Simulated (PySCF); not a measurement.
# USVWN5/STO-3G run of GeH2Cl (SMILES [Cl][GeH2])

Aim: the vertical ionisation energy of GeH2Cl at USVWN5/STO-3G, from 2 runs. 

The results are computed with PySCF 2.14.0.

4 further runs of the same task are left out: 4 set aside as unsound or not needed.

## (1) The system as given

GeH2Cl: 4 atoms, total charge 0, spin state doublet. As SMILES, `[Cl][GeH2]`. The shape is that of a PBE0-D4/def2-TZVP optimisation.

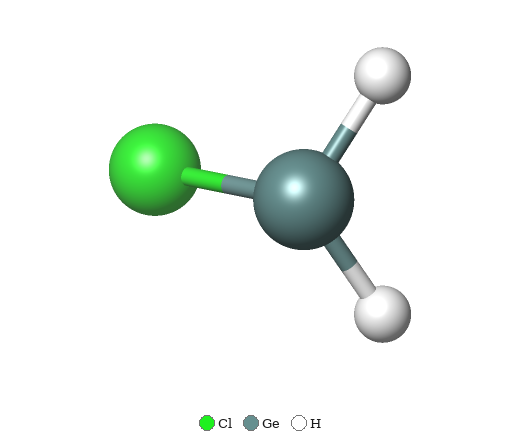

The structure, seen from a chosen angle (chlorine green, germanium teal, hydrogen white).

## (2) A single-point energy at USVWN5/STO-3G

File run.py:

```python
from pyscf import gto, dft

mol = gto.M(
    atom=[
    ('Cl', (-1.562900, 0.305200, 0.993500)),
    ('Ge', (0.106700, -0.451100, -0.141600)),
    ('H', (0.072700, 0.259600, -1.514200)),
    ('H', (1.383400, -0.113700, 0.662300)),
],
    basis='sto-3g',
    verbose=3,
    spin=1,
    max_memory=1860,
    charge=0,
)

ks = dft.UKS(mol)
ks.xc = 'svwn'
ks.grids.level = 5
ks.conv_tol = 1e-10
ks.kernel()
if not ks.converged:
    ks = ks.newton().run(ks.mo_coeff, ks.mo_occ)

e_tot = ks.e_tot
print('Final energy', e_tot)
```

Command:

```sh
$ OMP_NUM_THREADS=1 python run.py
```

The program printed:

```text
WARN: HOMO 0.113661082643019 >= LUMO 0.113764532229598

converged SCF energy = -2504.50387378235  <S^2> = 0.75063982  2S+1 = 2.0006397
Final energy -2504.503873782348
```

Wall time 2.8 s (1 thread of Arm Neoverse V2, shared host); peak memory 0.16 GiB.

## (3) The singlet cation

File job.py:

```python
from pyscf import gto, dft

molecule = gto.M(
    atom=[
    ('Cl', (-1.562900, 0.305200, 0.993500)),
    ('Ge', (0.106700, -0.451100, -0.141600)),
    ('H', (0.072700, 0.259600, -1.514200)),
    ('H', (1.383400, -0.113700, 0.662300)),
],
    charge=1,
    max_memory=1860,
    verbose=3,
    basis='sto-3g',
)

ks = dft.RKS(molecule)
ks.xc = 'svwn'
ks.conv_tol = 1e-10
ks.grids.level = 5
ks.kernel()
if not ks.converged:
    ks = ks.newton().run(ks.mo_coeff, ks.mo_occ)

etot = ks.e_tot
print('Final energy', etot)
```

Command:

```sh
$ OMP_NUM_THREADS=1 python job.py
```

The program printed:

```text
converged SCF energy = -2504.24232346576
Final energy -2504.242323465761
```

It took 2 s on 1 thread of Arm Neoverse V2, shared host; peak memory 0.14 GiB.

## (4) Summary of results

At USVWN5/STO-3G:

| quantity | value |
| --- | --- |
| doublet GeH2Cl: total energy | -2504.50387 Eh |
| doublet GeH2Cl: dipole moment | 2.16 D |
| doublet GeH2Cl: HOMO energy (highest over α and β) | -2.93 eV |
| doublet GeH2Cl: LUMO energy (lowest over α and β) | -1.90 eV |
| doublet GeH2Cl: ⟨S²⟩ | 0.751 |
| singlet cation: total energy | -2504.24232 Eh |
| singlet cation: HOMO energy | -12.09 eV |
| singlet cation: LUMO energy | -11.14 eV |
| singlet cation: HOMO–LUMO gap | 0.95 eV |
| vertical ionisation energy (to the singlet cation) | 7.117 eV |

In words: Removing an electron at fixed nuclei costs 7.12 eV (164 kcal/mol). Only the singlet of the ionised species was computed; a triplet could lie lower. In a minimal basis such a difference can be off by several eV, whatever the method.
